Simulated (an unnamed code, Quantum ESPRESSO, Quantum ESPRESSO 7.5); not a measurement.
**honeycomb SnTe, 2 layers, AA stacking in an electric field**

Aim: how honeycomb SnTe, 2 layers, AA stacking screens a field along its normal, and what the field does to its bands.

Method: plane-wave DFT, vdW-DF-cx, GBRV ultrasoft pseudopotentials made under PBE (geometry and cross-check by the unnamed code with PAW datasets; geometry under PBE-D3(BJ)), in Quantum ESPRESSO 7.5.

## Step 1: The structure

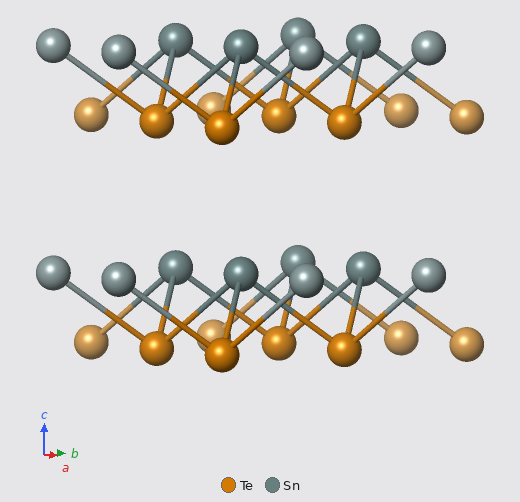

Start, viewed from the side, with the c axis up; tellurium orange, tin teal. 2×2×1 cells are drawn. Some periodic images of atoms are drawn too.

The cell holds 4 atoms: 2 Te and 2 Sn. Cell: a = 4.180 Å, b = 4.180 Å, c = 23.680 Å, α = 90.0°, β = 90.0°, γ = 120.0°. It derives from SnTe. Vacuum lies along c.

This sheet is a model structure: its symmetry is held, and its stability is not tested here.

## Step 2: Geometry from the unnamed code

A relaxation in the unnamed code fixes the structure of this slab for the runs on it.

Contents of input.yaml:

```yaml
crystal:
  lattice:
    - [4.18, 0.0, 0.0]
    - [-2.09, 3.6199861878, 0.0]
    - [0.0, 0.0, 23.68]
  atoms:
    - { symbol: Te, position: [0.6666666667, 0.3333333333, 0.3589527027] }
    - { symbol: Sn, position: [0.3333333333, 0.6666666667, 0.4303209459] }
    - { symbol: Te, position: [0.6666666667, 0.3333333333, 0.5696790541] }
    - { symbol: Sn, position: [0.3333333333, 0.6666666667, 0.6410472973] }
kpoints:
  mp_grid: { grid: [6, 6, 1] }
hamiltonian:
  xc: pbe
  dispersion: d3bj
scf:
  occupations: { method: fermi_dirac, width: 0.05 }
  convergence: { dr2_threshold: 1.0e-08 }
efield:
  axis: 3
  dipole_correction: true
  ramp_position: 0.97
  ramp_width: 0.04
relax:
  f_tol: 0.01
  cell: { fix: [c, alpha, beta] }
output:
  write_potential: true
  write_density: true
  volumetric_format: npy
```

On the command line:

```bash
dft run input.yaml --threads 4 --pin off --max-ram 8192MiB --backend cpu --events-out ev --progress --plain --runs-dir out
```

Numbers of over 12 decimals in the logs are rounded to 6 here.

The log of the run:

```text
Warning: relax.cell: scf.convergence.dr2_threshold = 1e-8 eV is looser than the 4e-10 eV advised for a relaxation that steers and ends on the stress (1e-10 eV for each atom of the cell: 4). What an SCF threshold leaves in a stress goes as its square root, and in the free energy as the threshold itself, and one threshold admits the most on a small cell: [figures from the program's tests cut] Set scf.convergence.dr2_threshold to 4e-10 eV or tighter. The threshold is an SCF's pass mark: one that does not reach it within its budget of iterations ends unconverged, or closes short of it on a stop that the run arms, and scf.convergence.dr2_threshold's page says what that costs each kind of run
Engine: dft, aarch64-unknown-linux-gnu
Pseudopotentials: kind: paw
Pseudopotential: Te, paw, valence charge 16, recommended cutoff 420 eV (normal), Te.paw
Pseudopotential: Sn, paw, valence charge 14, recommended cutoff 420 eV (normal), Sn.paw
Functional definition: PBE
  parameter kappa = 0.804
  parameter beta = 0.066725
  exchange = pbe_x(kappa = kappa, mu = beta*pi^2/3)
  correlation = pbe_c(beta = beta)
Crystal: 4 atoms, lattice volume = 358.315 Å³
Basis set: ecut = 420 eV, 6913 PW (Γ), exchange–correlation on 60×60×320 points (8 copies of the dense FFT grid, shifted against one another)
Bands: 36, of which v1, the nominal top of the filled ones, is band 30 counted from 1 (29 counted from 0)
Symmetry: 6 space group operations
Space group: P3m1 (ITA 156), of the structure as read, at distance tolerance 7.1e-5 Å
k-points: 7 of 36 (time reversal used)
Non-local potential: Te, projectors of the file, l = 0: 2, l = 1: 2, l = 2: 2, l = 3: 2
Non-local potential: Sn, projectors of the file, l = 0: 2, l = 1: 2, l = 2: 2, l = 3: 2
PAW form: soft (Blöchl's): semilocal exchange-correlation on the pseudo side does not see the compensation charge
PAW one-centre angular grid: Te, 590 points (default); XC on 64 Gauss nodes
PAW one-centre angular grid: Sn, 590 points (default); XC on 64 Gauss nodes
Initial density: superposition of atomic densities (neutral atoms: chi_scale 0, normalization atom), corrected by the library's trained network
Initial wavefunctions: pseudopotential atomic-orbital guess
Functional: x = pbe(κ = 0.804, μ = 0.219515), c = pbe(β = 0.066725)
SCF iter   1: F=—  HF=-26010.173913 eV  |F-HF|=—  |Δ(HF+E_count)|=         —  Δρ=1.33e-3  dr2=1.08e-1  ethr=1.77e-3  p=0.037 e·Å  D=1.86e-2 V/Å  ΔV_dip=-0.44 eV  dr2_dipole=4.25e-2  V_vac-E_F(+/−)=3.87/4.31 eV  ⟨swp⟩=9.7  Hψ=1242  notcnv=0
efield: sawtooth ramp at fractional position 0.9700 (set: `efield.ramp_position`, or a place that a band, a saddle search or an elastic batch's reference lends), width 0.0400; the density the first Hamiltonian is built on has a dipole p = 0.037 e·Å; the dipole correction subtracts the counter field D = 1.86e-2 V/Å, which shifts the + side's vacuum level by -0.44 eV against the − side's; the planar-averaged density in the ramp window peaks in size at 1.5e-5 e/Å³
preconditioner: auto → Resta (q_TF=auto, 2.026 Å⁻¹)  ε∞=2.4  [insulator: Δε(μ)=1.089 eV  Ē_g=7.380 eV  σ=0.050 eV  W_gap=1.00  n_scr=56 (ndim 8)  ℏωp=8.8 eV  f_vac=0.564  D(μ)=0.00/eV (n_scr^D=0)  ε∞_Penn≈2.4  vacuum switching on, ρ_ref=3.9e-3 e/Å³]
SCF iter   2: F=—  HF=-26010.169014 eV  |F-HF|=—  |Δ(HF+E_count)|=   4.90e-3  Δρ=2.04e-3  dr2=1.37e-1  ethr=1.80e-4  p=0.126 e·Å  D=6.36e-2 V/Å  ΔV_dip=-1.51 eV  dr2_dipole=5.72e-2  V_vac-E_F(+/−)=3.47/4.98 eV  ⟨swp⟩=4.0  Hψ=427  notcnv=0  defer=4
SCF iter   3: F=—  HF=-26010.152789 eV  |F-HF|=—  |Δ(HF+E_count)|=   1.62e-2  Δρ=5.52e-4  dr2=7.06e-3  ethr=1.80e-4  p=0.077 e·Å  D=3.89e-2 V/Å  ΔV_dip=-0.92 eV  dr2_dipole=2.65e-3  V_vac-E_F(+/−)=3.73/4.65 eV  ⟨swp⟩=3.3  Hψ=339  notcnv=0  defer=4
SCF iter   4: F=—  HF=-26010.152343 eV  |F-HF|=—  |Δ(HF+E_count)|=   4.46e-4  Δρ=3.23e-4  dr2=1.57e-3  ethr=1.18e-5  p=0.093 e·Å  D=4.69e-2 V/Å  ΔV_dip=-1.11 eV  dr2_dipole=2.71e-5  V_vac-E_F(+/−)=3.66/4.77 eV  ⟨swp⟩=2.1  Hψ=352  notcnv=0  defer=3
SCF iter   5: F=—  HF=-26010.152507 eV  |F-HF|=—  |Δ(HF+E_count)|=   1.64e-4  Δρ=2.05e-4  dr2=2.95e-4  ethr=2.61e-6  p=0.094 e·Å  D=4.74e-2 V/Å  ΔV_dip=-1.12 eV  dr2_dipole=5.08e-7  V_vac-E_F(+/−)=3.68/4.80 eV  ⟨swp⟩=2.0  Hψ=283  notcnv=0  defer=3
SCF iter   6: F=—  HF=-26010.152573 eV  |F-HF|=—  |Δ(HF+E_count)|=   6.59e-5  Δρ=8.59e-5  dr2=4.12e-5  ethr=4.92e-7  p=0.095 e·Å  D=4.77e-2 V/Å  ΔV_dip=-1.13 eV  dr2_dipole=2.14e-6  V_vac-E_F(+/−)=3.68/4.81 eV  ⟨swp⟩=2.0  Hψ=280  notcnv=0  defer=3
SCF iter   7: F=—  HF=-26010.152589 eV  |F-HF|=—  |Δ(HF+E_count)|=   1.64e-5  Δρ=2.35e-5  dr2=2.32e-6  ethr=6.87e-8  p=0.095 e·Å  D=4.78e-2 V/Å  ΔV_dip=-1.13 eV  dr2_dipole=3.12e-8  V_vac-E_F(+/−)=3.69/4.82 eV  ⟨swp⟩=2.0  Hψ=317  notcnv=0  defer=3
SCF iter   8: F=—  HF=-26010.152505 eV  |F-HF|=—  |Δ(HF+E_count)|=   8.41e-5  Δρ=5.19e-6  dr2=1.22e-7  ethr=3.87e-9  p=0.095 e·Å  D=4.78e-2 V/Å  ΔV_dip=-1.13 eV  dr2_dipole=3.47e-10  V_vac-E_F(+/−)=3.69/4.82 eV  ⟨swp⟩=2.1  Hψ=346  notcnv=0  defer=3
SCF iter   9: F=-26010.152506 eV  HF=-26010.152506 eV  |F-HF|=8.37e-9  |Δ(HF+E_count)|=   2.12e-7  Δρ=1.36e-6  dr2=8.63e-9  ethr=1.67e-11  p=0.095 e·Å  D=4.77e-2 V/Å  ΔV_dip=-1.13 eV  dr2_dipole=2.78e-12  V_vac-E_F(+/−)=3.69/4.82 eV  ⟨swp⟩=7.7  Hψ=1763  notcnv=0
SCF 1 converged in 9 iterations: F = -26010.152506 eV  dr2 = 8.63e-9
  greatest PAW one-centre occupation: 0.998 electrons in one spin orbital (limit 2), on the Te atom at site 2 (counted from 0), in its partial waves of l = 2
relax step   1: F+E_penalty+E_count = -26010.15250552 eV  Δ(F+E_penalty+E_count) = +0.000e0 eV  max|allowed force component| = 8.601e-2 eV/Å  Δτ_max = 0.0000 Å  P = -0.266 GPa  Ω = 358.315 Å³  fix = [c, alpha, beta]  reactions: c -0.236 GPa  (9 SCF iters, accepted)
Crystal: 4 atoms, lattice volume = 352.033 Å³
Basis set: ecut = 420 eV, 6775 PW (Γ), exchange–correlation on 60×60×320 points (8 copies of the dense FFT grid, shifted against one another)
Initial density: handed on by an earlier stage of this run
Initial wavefunctions: those handed on with the density
iter 1 solved again at ethr=7.75e-5 eV; its pass at ethr=3.10e-3 eV (dr2=4.65e-2 eV) is discarded
SCF iter   1: F=—  HF=-26010.158278 eV  |F-HF|=—  |Δ(HF+E_count)|=         —  Δρ=4.51e-3  dr2=4.72e-2  ethr=7.75e-5  p=0.093 e·Å  D=4.77e-2 V/Å  ΔV_dip=-1.13 eV  dr2_dipole=1.41e-5  V_vac-E_F(+/−)=3.72/4.85 eV  ⟨swp⟩=2.0  Hψ=1527  notcnv=0
[...]
SCF 3 converged in 9 iterations: F = -26010.168211 eV  dr2 = 1.72e-9
relax step   3: F+E_penalty+E_count = -26010.16821115 eV  Δ(F+E_penalty+E_count) = -1.050e-2 eV  max|allowed force component| = 3.106e-2 eV/Å  Δτ_max = 0.1177 Å  P = -0.095 GPa  Ω = 354.531 Å³  energy of the carried Pulay correction = +2.330e-4 eV  fix = [c, alpha, beta]  reactions: c -0.113 GPa  (9 SCF iters, accepted)
[...]
relax step   4: F+E_penalty+E_count = -26010.16812538 eV  Δ(F+E_penalty+E_count) = +8.577e-5 eV  max|allowed force component| = 1.613e-1 eV/Å  Δτ_max = 0.0419 Å  P = +0.110 GPa  Ω = 353.403 Å³  energy of the carried Pulay correction = +3.029e-4 eV  fix = [c, alpha, beta]  (8 SCF iters, rejected (line search))
[...]
relax step   5: F+E_penalty+E_count = -26010.16974019 eV  Δ(F+E_penalty+E_count) = -1.529e-3 eV  max|allowed force component| = 3.001e-2 eV/Å  Δτ_max = 0.0204 Å  P = -0.019 GPa  Ω = 353.791 Å³  energy of the carried Pulay correction = +2.788e-4 eV  fix = [c, alpha, beta]  reactions: c -0.027 GPa  (8 SCF iters, accepted)
[...]
relax step   6: F+E_penalty+E_count = -26010.17007435 eV  Δ(F+E_penalty+E_count) = -3.342e-4 eV  max|allowed force component| = 2.831e-3 eV/Å  Δτ_max = 0.0156 Å  P = -0.007 GPa  Ω = 353.896 Å³  energy of the carried Pulay correction = +2.723e-4 eV  fix = [c, alpha, beta]  reactions: c -0.009 GPa  (7 SCF iters, accepted)
Initial wavefunctions: pseudopotential atomic-orbital guess (no wavefunctions were taken with the density)
iter 1 solved again at ethr=9.09e-7 eV; its pass at ethr=3.10e-3 eV (dr2=5.46e-4 eV) is discarded
SCF iter   1: F=—  HF=-26010.169885 eV  |F-HF|=—  |Δ(HF+E_count)|=         —  Δρ=7.24e-6  dr2=3.76e-8  ethr=9.09e-7  p=0.091 e·Å  D=4.67e-2 V/Å  ΔV_dip=-1.10 eV  dr2_dipole=5.70e-11  V_vac-E_F(+/−)=3.71/4.81 eV  ⟨swp⟩=3.6  Hψ=1929  notcnv=0
efield: sawtooth ramp at fractional position 0.9700 (set: `efield.ramp_position`, or a place that a band, a saddle search or an elastic batch's reference lends), width 0.0400; the density the first Hamiltonian is built on has a dipole p = 0.091 e·Å; the dipole correction subtracts the counter field D = 4.67e-2 V/Å, which shifts the + side's vacuum level by -1.10 eV against the − side's; the planar-averaged density in the ramp window peaks in size at 3.1e-6 e/Å³
eigensolver tolerance schedule: the retry pair's looser diagonalisation over-reported the residual by 14517.61 of it (diagonalisation noise at an unbounded share of the residual, at the tolerance the schedule requests for it); recorded, not acted on — ethr = c·dr2/N_el stays at c = 1.0e-1
preconditioner: auto → Resta (q_TF=auto, 2.030 Å⁻¹)  ε∞=2.4  [insulator: Δε(μ)=0.670 eV  Ē_g=7.433 eV  σ=0.050 eV  W_gap=1.00  n_scr=56 (ndim 8)  ℏωp=8.8 eV  f_vac=0.571  D(μ)=0.01/eV (n_scr^D=0)  ε∞_Penn≈2.4  vacuum switching on, ρ_ref=4.0e-3 e/Å³]
SCF iter   2: F=—  HF=-26010.169791 eV  |F-HF|=—  |Δ(HF+E_count)|=   9.40e-5  Δρ=4.45e-6  dr2=2.34e-8  ethr=6.26e-11  p=0.091 e·Å  D=4.67e-2 V/Å  ΔV_dip=-1.10 eV  dr2_dipole=1.40e-9  V_vac-E_F(+/−)=3.71/4.81 eV  ⟨swp⟩=4.0  Hψ=629  notcnv=0
SCF iter   3: F=—  HF=-26010.169791 eV  |F-HF|=—  |Δ(HF+E_count)|=   1.28e-8  Δρ=1.69e-6  dr2=2.37e-8  ethr=3.90e-11  p=0.091 e·Å  D=4.67e-2 V/Å  ΔV_dip=-1.10 eV  dr2_dipole=9.05e-9  V_vac-E_F(+/−)=3.71/4.81 eV  ⟨swp⟩=2.0  Hψ=392  notcnv=0
SCF iter   4: F=—  HF=-26010.169791 eV  |F-HF|=—  |Δ(HF+E_count)|=   8.74e-9  Δρ=1.13e-6  dr2=4.41e-8  ethr=3.90e-11  p=0.091 e·Å  D=4.67e-2 V/Å  ΔV_dip=-1.11 eV  dr2_dipole=2.25e-8  V_vac-E_F(+/−)=3.71/4.81 eV  ⟨swp⟩=2.0  Hψ=394  notcnv=0
SCF iter   5: F=-26010.169791 eV  HF=-26010.169791 eV  |F-HF|=8.51e-9  |Δ(HF+E_count)|=   4.82e-9  Δρ=5.61e-7  dr2=6.66e-9  ethr=1.67e-11  p=0.091 e·Å  D=4.67e-2 V/Å  ΔV_dip=-1.11 eV  dr2_dipole=2.53e-9  V_vac-E_F(+/−)=3.71/4.81 eV  ⟨swp⟩=8.7  Hψ=1529  notcnv=0
SCF 7 converged in 5 iterations: F = -26010.169791 eV  dr2 = 6.66e-9
relax step   7: F+E_penalty+E_count = -26010.16979138 eV  Δ(F+E_penalty+E_count) = +2.830e-4 eV  max|allowed force component| = 2.786e-3 eV/Å  Δτ_max = 0.0000 Å  P = -0.007 GPa  Ω = 353.896 Å³  fix = [c, alpha, beta]  reactions: c -0.009 GPa  stress off target by 6.71e-3 GPa on what of the cell is left free  SCF on the basis re-selected at this cell (its energy is not comparable with the rows above)  (5 SCF iters)
basis re-selected at this cell: Δ(F+E_penalty+E_count) = +2.830e-4 eV, ΔP = +0.000 GPa vs the last step (what re-selecting the basis moved, of the pressure what is left beyond the Pulay correction that the steps carried, after the strain that the cell walked since its last selection, with what the two solves' SCF thresholds leave and, on support functions, any second-order correction that the steps lacked; it is no m [...]
SCF converged after 5 iterations
Free energy (F): -26010.169791 eV
Harris-Foulkes:  -26010.169791 eV  (|F-HF|=8.51e-9)
Internal energy: -26010.169581 eV  (E = F + TS)
E sigma→0 (E₀):  -26010.169686 eV
Entropy (-TS):   -0.000210 eV (-0.053 meV/atom)
Fermi energy:    0.610495 eV
Dipole field:    D = 0.046614 V/Å  (p = 0.091165 e·Å, saw-weighted, corrected)
Work function:   Φ+ = 3.7066 eV   Φ− = 4.8104 eV
Levels:          The Fermi level and band energies are counted from a zero that moves with the ramp; work functions are not
--- Per-component energies (eV) ---
  E_band       = -1234.856275
  E_kinetic    = 731.199670
  E_local      = -38355.826177  (includes V_loc(G=0)·N_el)
  E_nonlocal   = -685.647119
  E_hartree    = 19469.467248
  E_xc         = -1013.130862
  E_vxc        = -398.863553  (∫ρ·V_xc dr)
  E_paw        = -17593.350039  (= ΣΔE_a)
  E_vpaw       = -1464.160223  (= ΣTr[D̂ρ^β])
  E_aug_tail   = -0.000393  (compensation charges beyond the density's cutoff)
  E_efield     = 0.002125  (sawtooth field / dipole correction)
  E_vefield    = -0.499554  (∫n·V_field dr)
  E_ewald      = 11438.275181
  E_disp       = -1.159214  (pairwise vdW)
  E_smearing   = -0.000210  (= −TS)
  E_closure    = -0.000000  (closes the sum)
  Σ components = -26010.169791   (vs F -26010.169791, Δ=0.00e0)
--- Forces (eV/Å), atoms counted from 1 ---
  atom   1  Te     0.00000000     0.00000000     0.00278663
  atom   2  Sn     0.00000000    -0.00000000    -0.00098038
  atom   3  Te     0.00000000     0.00000000    -0.00124994
  atom   4  Sn     0.00000000    -0.00000000    -0.00055408
  max |Σ_I F_I| component: 2.22e-6 eV/Å
--- Stress (GPa, compression-positive) ---
       -0.006710      -0.000000      -0.000000
        0.000000      -0.006710       0.000000
        0.000000       0.000000      -0.008983
  P = ⅓ Tr σ = -0.0075 GPa (-0.075 kbar)
--- Band table (eV; the first three rows and the last of 7) ---
  k-point 0: bands = [... 26 lower, -0.7242, -0.0636, -0.0636, 0.1518, 1.4980, 2.7725, 3.0396, 3.0396, ... 2 higher]
  k-point 1: bands = [... 26 lower, -1.1175, -1.0761, -0.4531, 0.2524, 1.7165, 2.5704, 3.0676, 3.2716, ... 2 higher]
  k-point 2: bands = [... 26 lower, -1.7082, -1.2227, -1.0391, -0.5675, 1.0559, 2.1939, 2.7123, 3.2400, ... 2 higher]
  k-point 6: bands = [... 26 lower, -2.7893, -2.0317, -1.6737, -0.8205, 0.9220, 2.1885, 2.5934, 3.2716, ... 2 higher]
--- Relaxed structure (6 steps of the walk, 5 accepted, 1 SCFs on fresh bases) ---
  F+E_penalty+E_count = -26010.16979138 eV   max|allowed force component| = 2.786e-3 eV/Å   (the final SCF, on the basis selected at the relaxed cell)
  cell:  # Å, volume = 353.8960 Å³
    - [4.154145, 0, 0]
    - [-2.077072, 3.597595, 0]
    - [0, 0, 23.68]
  atoms:
    - { symbol: Te, position: [0.666667, 0.333333, 0.363210] }
    - { symbol: Sn, position: [0.333333, 0.666667, 0.434805] }
    - { symbol: Te, position: [0.666667, 0.333333, 0.565000] }
    - { symbol: Sn, position: [0.333333, 0.666667, 0.636984] }
```

The job ended after 12 s (4 threads of Arm Neoverse V2, shared host; peak memory 0.66 GiB; 44 s of CPU time).

Relaxation path:

```
step  energy less that of the first step (eV)  largest force component (eV/Å)  pressure (GPa)  volume (Å³)
   1                                   0.0000                          0.0860           -0.27       358.31
   2                                  -0.0052                          0.1948            0.19       352.03
   3                                  -0.0157                          0.0311           -0.10       354.53
   4                                  -0.0156                          0.1613            0.11       353.40
   5                                  -0.0172                          0.0300           -0.02       353.79
   6                                  -0.0176                          0.0028           -0.01       353.90
  7*                                  -0.0173                          0.0028           -0.01       353.90
```

Relaxation steps marked * repeat the geometry before them on a plane-wave basis chosen anew for their cell, so energy and pressure can jump there. Relaxation step 4 was tried and not accepted.

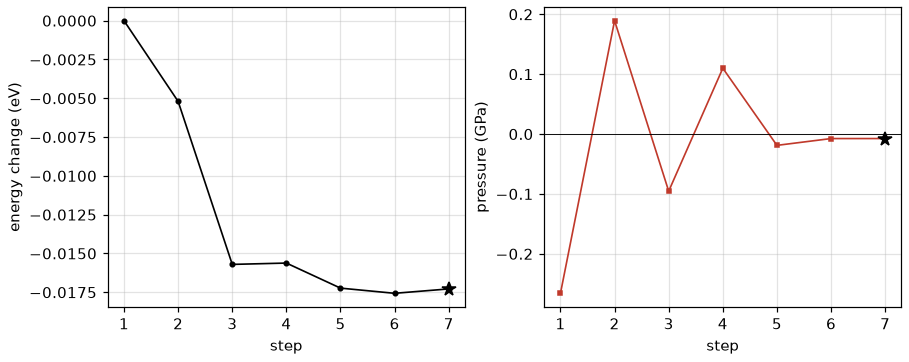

Energy and pressure along the relaxation. Stars mark steps on a basis chosen anew.

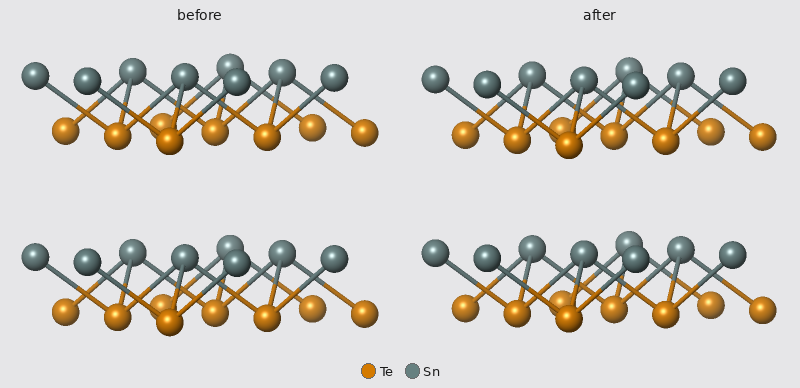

The structure before and after the relaxation, drawn at the same scale.

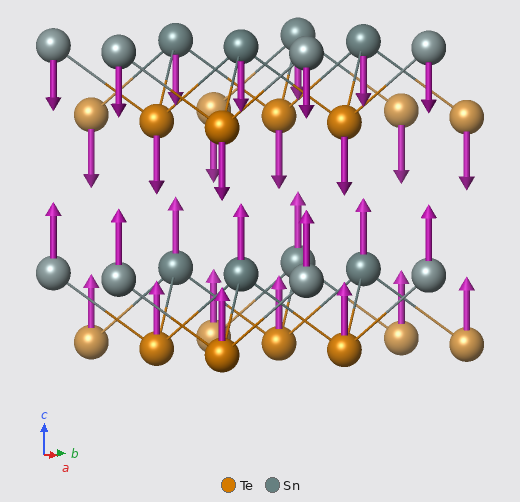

Displacements in the relaxation, exaggerated, measured against the changing cell; the longest in the cell stands for 0.11 Å. 2×2×1 cells are drawn. Some periodic images of atoms are drawn too.

```
cell as run  before  after  change
      a (Å)   4.180  4.154  -0.6 %
      b (Å)   4.180  4.154  -0.6 %
```

The atoms that moved most (Å, along periodic axes as changes of fractional coordinates times the final cell, across vacuum about the mean position):

| atom | dx | dy | dz | length |
| --- | --- | --- | --- | --- |
| Te3 | 0.000 | 0.000 | -0.111 | 0.111 |
| Sn2 | 0.000 | 0.000 | 0.106 | 0.106 |
| Te1 | 0.000 | 0.000 | 0.101 | 0.101 |
| Sn4 | 0.000 | 0.000 | -0.096 | 0.096 |

Final coordinates:

```cif
data_structure
_symmetry_space_group_name_H-M 'P 1'
_symmetry_Int_Tables_number 1
_cell_length_a 4.1541
_cell_length_b 4.1541
_cell_length_c 23.6800
_cell_angle_alpha 90.000
_cell_angle_beta 90.000
_cell_angle_gamma 120.000
_cell_volume 353.90
loop_
_atom_site_label
_atom_site_type_symbol
_atom_site_fract_x
_atom_site_fract_y
_atom_site_fract_z
_atom_site_occupancy
Te1 Te 0.66667 0.33333 0.36321 1
Sn2 Sn 0.33333 0.66667 0.43481 1
Te3 Te 0.66667 0.33333 0.56500 1
Sn4 Sn 0.33333 0.66667 0.63698 1
```

Numbers from this step:

* free energy: -26010.1698 eV
* energy at zero smearing: -26010.1697 eV
* Fermi energy: 0.6105 eV
* gap by band count: 0.6696 eV
* symmetry operations: 6
* dipole along the normal: 0.09117 e·Å
* vacuum level at the upper face over a Fermi level inside the gap: 3.707 eV
* vacuum level at the lower face over a Fermi level inside the gap: 4.810 eV

[end of part 1 of 6]

[Logs are printed without paths, hosts, clocks, repeated set-up lines and the standing remarks that a program may print on its own settings, such as how far it seeks lower states.]

[Hosts, paths, dates, database ids (printed as entryN), source tags and the programs' standing remarks are cut or masked in the printed files.]

[Maps of the electrostatic potential energy from the unnamed code leave out the sawtooth potential of an applied field or a dipole correction, so their vacuum need not be flat; planar profiles and work functions include it.]
